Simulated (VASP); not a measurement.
# Band edges against the vacuum: CdTe(110)

Where do the bulk band edges lie against the vacuum outside CdTe(110)?

Method: PBEsol; plane waves and PAW (Cd, Te), in VASP 6.6.1.

## Step 1: Starting point

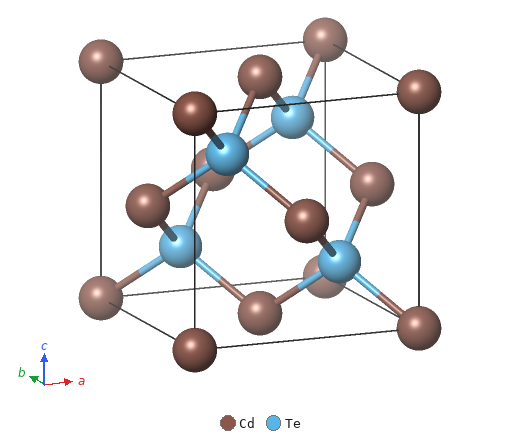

The cell as given, slightly off an axis (cadmium brown, tellurium blue). This picture shows the conventional cell, with its axes. Bonds to atoms that aren't drawn are left out. Some periodic images of atoms are drawn too.

Coordinates:

```
Cd Te
1.0
     0.00000    3.24000    3.24000
     3.24000    0.00000    3.24000
     3.24000    3.24000    0.00000
Cd Te
1 1
Direct
  0.00000 0.00000 0.00000
  0.25000 0.25000 0.25000
```

## Step 2: Relaxing the bulk crystal

First cell and atoms are relaxed at a raised cutoff, so that later runs start from this functional's own cell.

INCAR reads:

```
SYSTEM = CdTe
PREC = Accurate
ENCUT = 360
EDIFF = 1E-06
NELM = 120
ISMEAR = 0
SIGMA = 0.03
LREAL = .FALSE.
ALGO = Normal
GGA = PS
NBANDS = 15
LORBIT = 11
LWAVE = .FALSE.
LCHARG = .FALSE.
KPAR = 4
LASPH = .TRUE.
IBRION = 2
NSW = 40
ISIF = 3
EDIFFG = -0.02
POTIM = 0.4
```

POSCAR reads:

```
CdTe
1.0
    0.0000000000      3.2400000000      3.2400000000
    3.2400000000      0.0000000000      3.2400000000
    3.2400000000      3.2400000000      0.0000000000
Cd Te
1 1
Direct
    0.0000000000      0.0000000000      0.0000000000
    0.2500000000      0.2500000000      0.2500000000
```

KPOINTS reads:

```
Automatic mesh
0
Gamma
5 5 5
0 0 0
```

Potentials, in the order of the species: Cd and Te (PBE family, release 64).

On the command line:

```sh
$ mpirun -np 4 vasp_std
```

The log of the run:

```text
[banner, memory and clock lines left out]
running    4 mpi-ranks, on    1 nodes
 distrk:  each k-point on    1 cores,    4 groups
 distr:  one band on    1 cores,    1 groups

 POSCAR found type information on POSCAR CdTe
 POSCAR found :  2 types and       2 ions
|                                                                             |
|               ----> ADVICE to this user running VASP <----                  |
|                                                                             |
|     You enforced a specific xc type in the INCAR file but a different       |
|     [... a line on the potential file left out ...]
|     I HOPE YOU KNOW WHAT YOU ARE DOING!                                     |
|                                                                             |

 LDA part: xc-table for (Slater+PW92), standard interpolation
 POSCAR, INCAR and KPOINTS ok, starting setup
 FFT: planning ... GRIDC
 FFT: planning ... GRID_SOFT
 FFT: planning ... GRID
 WAVECAR not read
 entering main loop
       N       E                     dE             d eps       ncg     rms          rms(c)
DAV:   1     0.797092913759E+02    0.79709E+02   -0.68544E+03   300   0.773E+02
DAV:   2    -0.293558652194E+01   -0.82645E+02   -0.79437E+02   370   0.216E+02
DAV:   3    -0.570246863506E+01   -0.27669E+01   -0.27642E+01   342   0.422E+01
DAV:   4    -0.572979681654E+01   -0.27328E-01   -0.27327E-01   436   0.350E+00
DAV:   5    -0.572985385337E+01   -0.57037E-04   -0.57037E-04   377   0.148E-01    0.552E+00
DAV:   6    -0.548903799039E+01    0.24082E+00   -0.44968E-01   321   0.870E+00    0.463E+00
DAV:   7    -0.546933229323E+01    0.19706E-01   -0.10774E-01   349   0.223E+00    0.186E+00
DAV:   8    -0.546831188749E+01    0.10204E-02   -0.10317E-02   328   0.121E+00    0.518E-01
DAV:   9    -0.546827980201E+01    0.32085E-04   -0.77667E-04   363   0.303E-01    0.124E-01
DAV:  10    -0.546831165866E+01   -0.31857E-04   -0.11083E-04   314   0.100E-01    0.568E-02
DAV:  11    -0.546833731106E+01   -0.25652E-04   -0.50405E-05   343   0.436E-02    0.390E-02
DAV:  12    -0.546833527173E+01    0.20393E-05   -0.40389E-06   321   0.146E-02    0.204E-02
DAV:  13    -0.546833512379E+01    0.14794E-06   -0.48472E-07   248   0.367E-03
   1 F= -.54683351E+01 E0= -.54683351E+01  d E =-.546834E+01
 curvature:   0.00 expect dE= 0.000E+00 dE for cont linesearch  0.000E+00
 trial: gam= 0.00000 g(F)=  0.978E-45 g(S)=  0.586E-04 ort = 0.000E+00 (trialstep = 0.100E+01)
 search vector abs. value=  0.586E-04
 reached required accuracy - stopping structural energy minimisation
```

Elapsed: 2.6 s, on 4 MPI ranks of AMD EPYC 9R45, shared host; peak memory 0.49 GiB; 8.1 s of CPU time.

The logs omit lines about the potential files and the build; timing stands in the text.

Parts of OUTCAR (step 2):

```text
ion  position               nearest neighbor table
   1  0.000  0.000  0.000-   2 2.81   2 2.81   2 2.81   2 2.81
   2  0.250  0.250  0.250-   1 2.81   1 2.81   1 2.81   1 2.81

  LATTYP: Found a face centered cubic cell.
 ALAT       =     6.4800000000

 Subroutine GETGRP returns: Found 24 space group operations
 (whereof 24 operations were pure point group operations)

The static configuration has the point symmetry T_d .

 Found     10 irreducible k-points:

   k-points           NKPTS =     10   k-points in BZ     NKDIM =     10   number of bands    NBANDS=     15

   dimension x,y,z NGX =    28 NGY =   28 NGZ =   28
   dimension x,y,z NGXF=    56 NGYF=   56 NGZF=   56

   ENCUT  =  360.0 eV  26.46 Ry    5.14 a.u.   7.09  7.09  7.09*2*pi/ulx,y,z

   NELECT =      18.0000    total number of electrons

 k-points in reciprocal lattice and weights: Automatic mesh
   0.00000000  0.00000000  0.00000000       0.008
   0.20000000  0.00000000  0.00000000       0.064
   0.40000000  0.00000000  0.00000000       0.064
   0.20000000  0.20000000  0.00000000       0.048
   0.40000000  0.20000000  0.00000000       0.192
  -0.40000000  0.20000000  0.00000000       0.192
  -0.20000000  0.20000000  0.00000000       0.096
   0.40000000  0.40000000  0.00000000       0.048
  -0.40000000  0.40000000  0.00000000       0.096
  -0.40000000  0.40000000  0.20000000       0.192

 average (electrostatic) potential at core
       1 -38.9532       2 -91.2327

 E-fermi :   2.3886

 k-point     1 :       0.0000    0.0000    0.0000
  band No.  band energies     occupation
    ...
      5      -5.7688      2.00000
      6      -5.7688      2.00000
      7       2.2268      2.00000
      8       2.2268      2.00000
      9       2.2268      2.00000
     10       2.8817      0.00000
     11       6.7632      0.00000
     12       6.7632      0.00000
     13       6.7632      0.00000
     14       9.5192      0.00000
    ...

 k-point     2 :       0.2000    0.0000    0.0000
  band No.  band energies     occupation
    ...
      5      -5.7698      2.00000
      6      -5.7698      2.00000
      7       0.0405      2.00000
      8       1.9142      2.00000
      9       1.9142      2.00000
     10       4.0923      0.00000
     11       7.0655      0.00000
     12       7.2021      0.00000
     13       7.2021      0.00000
     14      10.5229      0.00000
    ...

 k-point     3 :       0.4000    0.0000    0.0000
  band No.  band energies     occupation
    ...
      5      -5.7627      2.00000
      6      -5.5327      2.00000
      7      -1.9260      2.00000
      8       1.5032      2.00000
      9       1.5032      2.00000
     10       3.9958      0.00000
     11       7.3734      0.00000
     12       7.3734      0.00000
     13       8.9466      0.00000
     14      10.2657      0.00000
    ...

  Total        0.0318190      0.0318190      0.0318190      0.0000000      0.0000000      0.0000000
  in kB        0.7494329      0.7494329      0.7494329      0.0000000      0.0000000      0.0000000
  external PRESSURE =       0.7494329 kB  Pullay stress =       0.0000000 kB

  energy-cutoff  :      360.00
  volume of cell :       68.02
      direct lattice vectors                 reciprocal lattice vectors
     0.000000000  3.240000000  3.240000000    -0.154320988  0.154320988  0.154320988
     3.240000000  0.000000000  3.240000000     0.154320988 -0.154320988  0.154320988
     3.240000000  3.240000000  0.000000000     0.154320988  0.154320988 -0.154320988

 POSITION                                       TOTAL-FORCE (eV/Angst)
 -----------------------------------------------------------------------------------
      0.00000      0.00000      0.00000         0.000000      0.000000      0.000000
      1.62000      1.62000      1.62000        -0.000000     -0.000000     -0.000000
 -----------------------------------------------------------------------------------
    total drift:                               -0.000002     -0.000002     -0.000002

  FREE ENERGIE OF THE ION-ELECTRON SYSTEM (eV)
  ---------------------------------------------------
  free  energy   TOTEN  =        -5.4683351238 eV

  energy  without entropy=       -5.4683351238  energy(sigma->0) =       -5.46833512

 reached required accuracy - stopping structural energy minimisation

 total charge
# of ion       s       p       d       tot
------------------------------------------
    1        0.471   0.321   9.516  10.308
    2        1.350   2.052   0.021   3.424
--------------------------------------------------
tot          1.821   2.373   9.537  13.732

[... 3 further parts left out ...]
```

CONTCAR:

```
CdTe
   1.00000000000000
     0.0000000000000000    3.2400000000000002    3.2400000000000002
     3.2400000000000002    0.0000000000000000    3.2400000000000002
     3.2400000000000002    3.2400000000000002    0.0000000000000000
  Cd              Te
     1     1
Direct
     0.0000000000000000    0.0000000000000000    0.0000000000000000
     0.2500000000000000    0.2500000000000000    0.2500000000000000
```

The PAW data sets were made with PBE, which is usual practice but a small mismatch for other functionals. The run keeps the 24 symmetry operations of its start, so it cannot find a distortion of lower symmetry.

Little changed from the start: no atom moved by 0.005 Å and no cell edge by 0.1 %.

This step gave:

- electronic steps: 13
- electrons: 18
- free energy (TOTEN): -5.468 eV
- Fermi energy: 2.389 eV

The start already met the threshold, so nothing moved.

## Step 3: Band edges of the bulk

A static bulk run at the slab's cutoff gives the band edges and the core potentials that tie them to the slab.

INCAR reads:

```
SYSTEM = CdTe
PREC = Normal
ENCUT = 320
EDIFF = 1E-06
NELM = 120
ISMEAR = 0
SIGMA = 0.03
LREAL = .FALSE.
ALGO = Normal
GGA = PS
NBANDS = 15
LORBIT = 11
LWAVE = .FALSE.
LCHARG = .FALSE.
KPAR = 4
LASPH = .TRUE.
```

POSCAR is that of step 2.

KPOINTS reads:

```
Automatic mesh
0
Gamma
12 12 12
0 0 0
```

On the command line:

```sh
$ mpirun -np 4 vasp_std
```

The log of the run:

```text
[banner, memory and clock lines left out]
running    4 mpi-ranks, on    1 nodes
 distrk:  each k-point on    1 cores,    4 groups
 distr:  one band on    1 cores,    1 groups

 POSCAR found type information on POSCAR CdTe
 POSCAR found :  2 types and       2 ions
 [... a notice as in an earlier step ...]

 LDA part: xc-table for (Slater+PW92), standard interpolation
 POSCAR, INCAR and KPOINTS ok, starting setup
 FFT: planning ... GRIDC
 FFT: planning ... GRID_SOFT
 FFT: planning ... GRID
 WAVECAR not read
 entering main loop
       N       E                     dE             d eps       ncg     rms          rms(c)
DAV:   1     0.735865424602E+02    0.73587E+02   -0.64118E+03  2208   0.700E+02
DAV:   2    -0.328185486174E+01   -0.76868E+02   -0.74153E+02  2573   0.206E+02
DAV:   3    -0.572147968161E+01   -0.24396E+01   -0.24363E+01  2650   0.387E+01
DAV:   4    -0.574556328026E+01   -0.24084E-01   -0.24083E-01  3275   0.318E+00
DAV:   5    -0.574560582318E+01   -0.42543E-04   -0.42543E-04  2755   0.120E-01    0.563E+00
DAV:   6    -0.551147075360E+01    0.23414E+00   -0.43451E-01  2412   0.838E+00    0.471E+00
DAV:   7    -0.549188890963E+01    0.19582E-01   -0.10372E-01  2426   0.216E+00    0.184E+00
DAV:   8    -0.549074929743E+01    0.11396E-02   -0.98969E-03  2468   0.116E+00    0.504E-01
DAV:   9    -0.549067956123E+01    0.69736E-04   -0.74860E-04  2573   0.295E-01    0.118E-01
DAV:  10    -0.549070521290E+01   -0.25652E-04   -0.10066E-04  2587   0.934E-02    0.537E-02
DAV:  11    -0.549072739028E+01   -0.22177E-04   -0.44454E-05  2385   0.417E-02    0.384E-02
DAV:  12    -0.549072560091E+01    0.17894E-05   -0.34760E-06  2566   0.133E-02    0.198E-02
DAV:  13    -0.549072545422E+01    0.14669E-06   -0.40727E-07  1619   0.332E-03
   1 F= -.54907255E+01 E0= -.54907255E+01  d E =-.171128E-20
```

Elapsed: 3.8 s, on 4 MPI ranks; peak memory 0.5 GiB.

Parts of OUTCAR (step 3):

```text
The static configuration has the point symmetry T_d .

 Found     72 irreducible k-points:

   k-points           NKPTS =     72   k-points in BZ     NKDIM =     72   number of bands    NBANDS=     15

   dimension x,y,z NGX =    20 NGY =   20 NGZ =   20
   dimension x,y,z NGXF=    40 NGYF=   40 NGZF=   40

   ENCUT  =  320.0 eV  23.52 Ry    4.85 a.u.   6.68  6.68  6.68*2*pi/ulx,y,z

   NELECT =      18.0000    total number of electrons

 E-fermi :   2.4002

 k-point     1 :       0.0000    0.0000    0.0000
  band No.  band energies     occupation
    ...
      5      -5.7549      2.00000
      6      -5.7549      2.00000
      7       2.2168      2.00000
      8       2.2168      2.00000
      9       2.2168      2.00000
     10       2.8755      0.00000
     11       6.7602      0.00000
     12       6.7602      0.00000
     13       6.7603      0.00000
     14       9.5120      0.00000
    ...

 k-point     2 :       0.0833    0.0000    0.0000
  band No.  band energies     occupation
    ...
      5      -5.7554      2.00000
      6      -5.7554      2.00000
      7       1.4683      2.00000
      8       2.1512      2.00000
      9       2.1512      2.00000
     10       3.4776      0.00000
     11       6.7061      0.00000
     12       6.8625      0.00000
     13       6.8626      0.00000
     14       9.9099      0.00000
    ...

  Total        0.1121373      0.1121373      0.1121373     -0.0000000      0.0000000      0.0000000
  in kB        2.6411668      2.6411668      2.6411668     -0.0000000      0.0000000      0.0000000
  external PRESSURE =       2.6411668 kB  Pullay stress =       0.0000000 kB

  energy-cutoff  :      320.00
  volume of cell :       68.02
      direct lattice vectors                 reciprocal lattice vectors
     0.000000000  3.240000000  3.240000000    -0.154320988  0.154320988  0.154320988
     3.240000000  0.000000000  3.240000000     0.154320988 -0.154320988  0.154320988
     3.240000000  3.240000000  0.000000000     0.154320988  0.154320988 -0.154320988

 POSITION                                       TOTAL-FORCE (eV/Angst)
 -----------------------------------------------------------------------------------
      0.00000      0.00000      0.00000         0.000000     -0.000000     -0.000000
      1.62000      1.62000      1.62000        -0.000000      0.000000      0.000000
 -----------------------------------------------------------------------------------
    total drift:                               -0.000017     -0.000017     -0.000018

  FREE ENERGIE OF THE ION-ELECTRON SYSTEM (eV)
  ---------------------------------------------------
  free  energy   TOTEN  =        -5.4907254542 eV

  energy  without entropy=       -5.4907254542  energy(sigma->0) =       -5.49072545

 total charge
# of ion       s       p       d       tot
------------------------------------------
    1        0.475   0.320   9.503  10.298
    2        1.353   2.046   0.022   3.420
--------------------------------------------------
tot          1.828   2.366   9.524  13.718

[... 3 parts as in an earlier step ...]

[... 6 further parts left out ...]
```

The gap is read on the k-mesh alone, so it is an upper bound where the band edges lie off the mesh.

This step gave:

| Quantity | Value |
| --- | --- |
| free energy (TOTEN) | -5.491 eV |
| Fermi energy | 2.400 eV |
| metallic | no |
| gap on the k-mesh | 0.6587 eV |
| least direct gap on the k-mesh | 0.6587 eV |

[end of part 1 of 3]

[Lines on the potential files, build, host, timing and source positions are cut from VASP's logs without a mark.]

[Logs are printed without paths, hosts, clocks, repeated set-up lines and the standing remarks that a program may print on its own settings, such as how far it seeks lower states.]

[Hosts, paths, dates, database ids (printed as entryN), source tags and the programs' standing remarks are cut or masked in the printed files.]

[Runs that stopped without an error message from VASP are left out.]

[In band tables of VASP the shares of atoms and orbitals are scaled to a sum of 1 inside the atoms' spheres.]
